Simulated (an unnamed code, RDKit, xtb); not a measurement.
# C4H8OS: ranking a sample of isomers, part 2 of 2

Which of a sample of isomers of C4H8OS is the most stable in the gas at 298.15 K, and what are its properties? The sample is small against all isomers, and the most stable one of this formula need not be in it.

xtb, the unnamed code and PySCF; isolated molecules. Earlier steps stand in the parts before.

## (9) The final energy

Each finalist gets a single point at CCSD(T)/def2-SVP + MP2/def2-TZVPP - MP2/def2-SVP.

c225c, CCSD(T)/def2-SVP:

File input.yaml:

```yaml
crystal:
  periodic: [false, false, false]
  atoms:
    - {symbol: C, position_ang: [0.302192, 2.713482, -0.778032]}
    - {symbol: C, position_ang: [-0.550438, 1.840072, 0.117329]}
    - {symbol: C, position_ang: [-1.995534, 1.634868, -0.317603]}
    - {symbol: C, position_ang: [-2.730770, 0.562473, 0.474606]}
    - {symbol: O, position_ang: [-0.108177, 1.328281, 1.123333]}
    - {symbol: S, position_ang: [-2.126245, -1.143010, 0.164340]}
    - {symbol: H, position_ang: [1.237434, 2.975525, -0.266591]}
    - {symbol: H, position_ang: [-0.236435, 3.623350, -1.086598]}
    - {symbol: H, position_ang: [0.540856, 2.152437, -1.698001]}
    - {symbol: H, position_ang: [-2.017830, 1.415282, -1.398642]}
    - {symbol: H, position_ang: [-2.502172, 2.612741, -0.197650]}
    - {symbol: H, position_ang: [-2.669181, 0.769745, 1.552042]}
    - {symbol: H, position_ang: [-3.794155, 0.544505, 0.195437]}
    - {symbol: H, position_ang: [-0.956420, -0.985177, 0.822937]}
basis:
  gaussian:
    orbitals: def2-SVP
correlation:
  method: ccsd_t
  frozen_orbitals: {H: 0, S: 5, O: 1, C: 1}
```

The run is started by

```bash
$ dft run input.yaml --threads 2 --pin off --max-ram 4350MiB --events-out events.jsonl --progress --plain --runs-dir runs
```

The program printed, shortened:

```text
Warning: RAYON_NUM_THREADS=2 ignored (pool sized by the plan → 2); use --threads N
Functional definition: HF
  name "HF"
[...]
1290 factors; integrals over basis functions are off by at most 1.2e-3 eV
[...]
mean field -17094.91897113 eV, -628.2266848368 hartree, gradient 2.0e-6 eV, S^2 0.000000; 0 other end points of the search recorded, 0 dependent functions left out
10 core orbitals not correlated: weight in the atoms' cores, before any rotation towards them, 1.000 or more for the frozen orbitals, at most 0.000 for the correlated occupied ones
reference -17094.91897113 eV, -628.2266848368 hartree; 18, 18 occupied and 100, 100 virtual orbitals, 1290 factors
second order -23.67349575 eV of doubles, -0.00000000 eV of singles
cycle   1  -24.56600538 eV  change   -8.9e-1 eV  update   1.2e-1
[...]
cycle   9  -25.39031736 eV  change   -2.4e-5 eV  update   2.9e-5
perturbative correction -0.81687485 eV, -0.0300195969 hartree
Total energy: -17121.12616334 eV, -629.1897813867 hartree
```

Run time: 28 s. Hardware: 2 threads of Intel Xeon at 2.70GHz, shared host; peak memory 0.87 GiB.

## (10) c225c at MP2/def2-TZVPP

File input.yaml:

```yaml
crystal:
  periodic: [false, false, false]
  atoms:
    - symbol: C
      position_ang: [0.302192, 2.713482, -0.778032]
    - symbol: C
      position_ang: [-0.550438, 1.840072, 0.117329]
    - symbol: C
      position_ang: [-1.995534, 1.634868, -0.317603]
    - symbol: C
      position_ang: [-2.730770, 0.562473, 0.474606]
    - symbol: O
      position_ang: [-0.108177, 1.328281, 1.123333]
    - symbol: S
      position_ang: [-2.126245, -1.143010, 0.164340]
    - symbol: H
      position_ang: [1.237434, 2.975525, -0.266591]
    - symbol: H
      position_ang: [-0.236435, 3.623350, -1.086598]
    - symbol: H
      position_ang: [0.540856, 2.152437, -1.698001]
    - symbol: H
      position_ang: [-2.017830, 1.415282, -1.398642]
    - symbol: H
      position_ang: [-2.502172, 2.612741, -0.197650]
    - symbol: H
      position_ang: [-2.669181, 0.769745, 1.552042]
    - symbol: H
      position_ang: [-3.794155, 0.544505, 0.195437]
    - symbol: H
      position_ang: [-0.956420, -0.985177, 0.822937]
basis:
  gaussian: {orbitals: def2-TZVPP}
correlation: {method: mp2, frozen_orbitals: {H: 0, S: 5, O: 1, C: 1}}
```

The run is started by

```bash
$ dft run input.yaml --threads 2 --pin off --max-ram 4350MiB --events-out events.jsonl --progress --plain --runs-dir runs
```

The program printed:

```text
Warning: RAYON_NUM_THREADS=2 ignored (pool sized by the plan → 2); use --threads N
[... 2 set-up lines as earlier in the session ...]
  exchange = exact_x
  correlation = 0
1823 factors; integrals over basis functions are off by at most 1.1e-3 eV
mean field evaluation 1: about -17100.8861 eV, gradient 4.2e1 eV
mean field evaluation 2: about -17101.2032 eV, gradient 4.3e1 eV
mean field evaluation 4: about -17105.7075 eV, gradient 6.3e0 eV
mean field evaluation 8: about -17105.8409 eV, gradient 5.4e-1 eV
mean field evaluation 16: about -17105.8431 eV, gradient 2.9e-6 eV
mean field -17105.84305046 eV, -628.6281373476 hartree, gradient 2.9e-6 eV, S^2 0.000000; 0 other end points of the search recorded, 0 dependent functions left out
10 core orbitals not correlated: weight in the atoms' cores, before any rotation towards them, 1.000 or more for the frozen orbitals, at most 0.000 for the correlated occupied ones
reference -17105.84305046 eV, -628.6281373476 hartree; 18, 18 occupied and 281, 281 virtual orbitals, 1823 factors
second order -29.50776637 eV of doubles, -0.00000000 eV of singles
Total energy: -17135.35081683 eV, -629.7125277607 hartree
```

Wall time 14 s (2 threads of Intel Xeon at 2.70GHz, shared host); peak memory 0.96 GiB.

## (11) c666b at CCSD(T)/def2-SVP

File input.yaml:

```yaml
crystal:
  periodic: [false, false, false]
  atoms:
    - symbol: C
      position_ang: [-1.128873, -0.676810, -2.081949]
    - symbol: C
      position_ang: [-0.917605, 0.540242, -1.208138]
    - symbol: C
      position_ang: [-1.361499, 1.143074, 1.069653]
    - symbol: C
      position_ang: [-1.953483, 0.587862, 2.335521]
    - symbol: O
      position_ang: [-1.426491, 0.234396, 0.098352]
    - symbol: S
      position_ang: [-0.727244, 2.650937, 0.913687]
    - symbol: H
      position_ang: [-2.197853, -0.928674, -2.155719]
    - symbol: H
      position_ang: [-0.749240, -0.478147, -3.095914]
    - symbol: H
      position_ang: [-0.594989, -1.550245, -1.677375]
    - symbol: H
      position_ang: [-1.442364, 1.431329, -1.589617]
    - symbol: H
      position_ang: [0.145724, 0.815217, -1.115373]
    - symbol: H
      position_ang: [-1.402233, -0.319500, 2.633707]
    - symbol: H
      position_ang: [-2.997650, 0.283983, 2.153184]
    - symbol: H
      position_ang: [-1.914708, 1.329074, 3.140510]
basis:
  gaussian:
    orbitals: def2-SVP
correlation:
  method: ccsd_t
  frozen_orbitals: {H: 0, S: 5, O: 1, C: 1}
```

The run is started by

```bash
$ dft run input.yaml --threads 2 --pin off --max-ram 4350MiB --events-out events.jsonl --progress --plain --runs-dir runs
```

The program printed, shortened:

```text
Warning: RAYON_NUM_THREADS=2 ignored (pool sized by the plan → 2); use --threads N
[... 2 set-up lines as earlier in the session ...]
[...]
1296 factors; integrals over basis functions are off by at most 1.4e-3 eV
[...]
mean field -17094.63270153 eV, -628.2161646231 hartree, gradient 1.6e-6 eV, S^2 0.000000; 0 other end points of the search recorded, 0 dependent functions left out
10 core orbitals not correlated: weight in the atoms' cores, before any rotation towards them, 1.000 or more for the frozen orbitals, at most 0.000 for the correlated occupied ones
reference -17094.63270153 eV, -628.2161646231 hartree; 18, 18 occupied and 100, 100 virtual orbitals, 1296 factors
second order -23.73607715 eV of doubles, -0.00000000 eV of singles
cycle   1  -24.52960972 eV  change   -7.9e-1 eV  update   1.3e-1
[...]
cycle  10  -25.39052803 eV  change    1.4e-5 eV  update   2.8e-5
perturbative correction -0.86372403 eV, -0.0317412726 hartree
Total energy: -17120.88695359 eV, -629.1809905905 hartree
```

Run time: 22 s. Hardware: 2 threads of Intel Xeon at 2.70GHz, shared host; peak memory 0.86 GiB.

For c781b the log finds that unrestricted Hartree-Fock orbitals lie lower, a sign to watch the closed-shell reference there.

## (12) Free energies and the winner

Energies in kcal/mol from c225c; G adds the thermal terms to the CCSD(T)/def2-SVP + MP2/def2-TZVPP - MP2/def2-SVP energy. The columns left of the relaxed level are at the tight-binding geometries.

```
label           SMILES     spin  GFN2-xTB  HF/STO-3G  r2SCAN-D4/def2-SVP  B3LYP-D3(BJ)/def2-SVP  HF/def2-SVP  MP2/def2-SVP  CCSD(T)/def2-SVP + MP2/def2-TZVPP - MP2/def2-SVP     G  share at equilibrium     T1
c225c        CC(=O)CCS  singlet       0.0        0.0                 0.0                    0.0          0.0           0.0                                               0.0   0.0               100.0 %  0.012
c666b        CCOC(C)=S  singlet      -5.8        3.6                 2.1                    3.4          6.6           5.2                                               4.9   6.7               < 0.1 %  0.015
c781b  CC(=S)[C@H](C)O  singlet       6.9       20.1                10.6                   10.7         15.9          10.4                                               8.1   9.6               < 0.1 %  0.015
c647b        CCC(=S)OC  singlet      -3.9        5.9                 5.1                    6.1          9.9           7.3                                               7.5  10.1               < 0.1 %  0.015
```

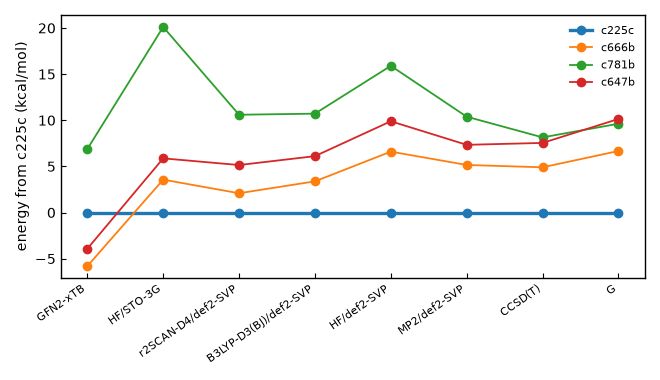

The finalists at each level, measured from c225c.

Lowest found: c225c, `CC(=O)CCS`, a singlet. Bond lengths: C1–C2 1.514 Å, C2–C3 1.523 Å, C3–C4 1.523 Å, C2–O5 1.212 Å, C4–S6 1.836 Å, C1–H7 1.098 Å, C1–H8 1.101 Å, C1–H9 1.104 Å, C3–H10 1.103 Å, C3–H11 1.108 Å, C4–H12 1.099 Å, C4–H13 1.100 Å, S6–H14 1.352 Å. Some angles: C1–C2–C3 116.3°, C1–C2–O5 121.9°, C3–C2–O5 121.8°, C2–C3–C4 113.9°, C3–C4–S6 114.0°, C2–C1–H7 110.0°, C2–C1–H8 111.5°, C2–C1–H9 108.8°, C2–C3–H10 109.0°, C2–C3–H11 106.5°.

```xyz
14

C     0.3022    2.7135   -0.7780
C    -0.5504    1.8401    0.1173
C    -1.9955    1.6349   -0.3176
C    -2.7308    0.5625    0.4746
O    -0.1082    1.3283    1.1233
S    -2.1262   -1.1430    0.1643
H     1.2374    2.9755   -0.2666
H    -0.2364    3.6233   -1.0866
H     0.5409    2.1524   -1.6980
H    -2.0178    1.4153   -1.3986
H    -2.5022    2.6127   -0.1976
H    -2.6692    0.7697    1.5520
H    -3.7942    0.5445    0.1954
H    -0.9564   -0.9852    0.8229
```

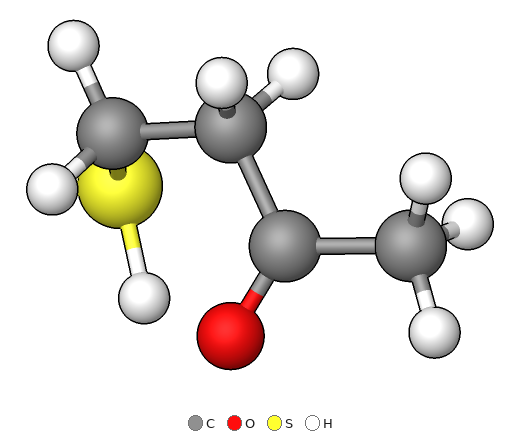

The lowest structure found, seen from a chosen angle (carbon grey, oxygen red, sulfur yellow, hydrogen white).

## (13) What came out

What follows sums up all 2 parts.

```
                                 quantity                                                                     value
                   lowest structure found                                                        CC(=O)CCS, singlet
                            next finalist                              CCOC(C)=S, singlet, 6.7 kcal/mol higher in G
share at equilibrium, among the finalists                                                                   100.0 %
                                   funnel  40 starts, 40 minima at GFN2-xTB, 18 screening runs, 6 relaxed, 4 ranked
```

**Reading.** `CC(=O)CCS` comes out lowest. The margin of 6.7 kcal/mol over the next finalist is beyond the usual error of the last level; it says nothing of structures that weren't ranked. r2SCAN-D4/def2-SVP, B3LYP-D3(BJ)/def2-SVP, HF/def2-SVP and MP2/def2-SVP already put its bonding pattern lowest among the structures in one piece; GFN2-xTB favours the singlet CCOC(C)=S; HF/STO-3G favours the singlet C1COCSC1 (c081a, not a finalist). 20 minima inside the window were never screened. Lowest found is not proven lowest: the search is finite, and each finalist counts with one conformer. Only 14 drawn patterns were tried, so whole families of isomers are missing, and the result ranks this sample alone.
